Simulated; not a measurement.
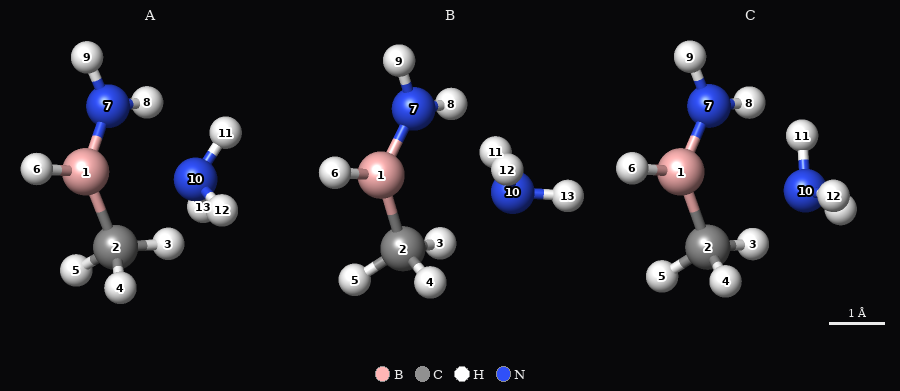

3 geometries from one relaxation of CH$_{9}$BN$_{2}$, in shuffled order. The picture is a ball-and-stick view, seen from a free direction.

The run was meant to prepare an end point of a later path (reaction) calculation, from a guessed geometry; whether the relaxed structure still is that end point isn't judged here.

Theory: RKS PBE/def2-SVP. (no spin polarisation; force threshold 0.03 eV/Å; at most 50 steps)

Order the frames from highest to lowest energy.

Answer. A, C, B. They are steps 0, 6, 22, at +0.124 eV, +0.039 eV relative to the last. The atom that moves furthest after the best rigid fit is H13 (1.51 Å). By element the largest moves are H 1.51 Å, N 0.42 Å, C 0.38 Å, B 0.18 Å. Some distances before and after: B1–C2 1.594 → 1.575 Å, N10–H13 1.045 → 1.030 Å. Among the angles between lasting bonds that change: B1–C2–H4 112.3° → 107.7°, B1–C2–H5 108.9° → 111.6°, H3–C2–H5 106.3° → 108.4°. Among other motions, groups turn about B1–C2 by about 30°. Over 20 accepted moves (22 points after the start) the energy falls by 0.124 eV. The largest force component goes from 0.5 to 0.017 eV/Å. The line search rejected the trial steps at points 7, 12 of the run, counted from 0. The run took 29 s on 2 threads of AMD EPYC 7B13 (Zen 3) (shared host), peak memory 0.15 GiB.

Limits of the set-up: the start holds two separate molecules, 2.2 Å apart at their closest, whose relative position is a soft coordinate and is computed without a dispersion correction.
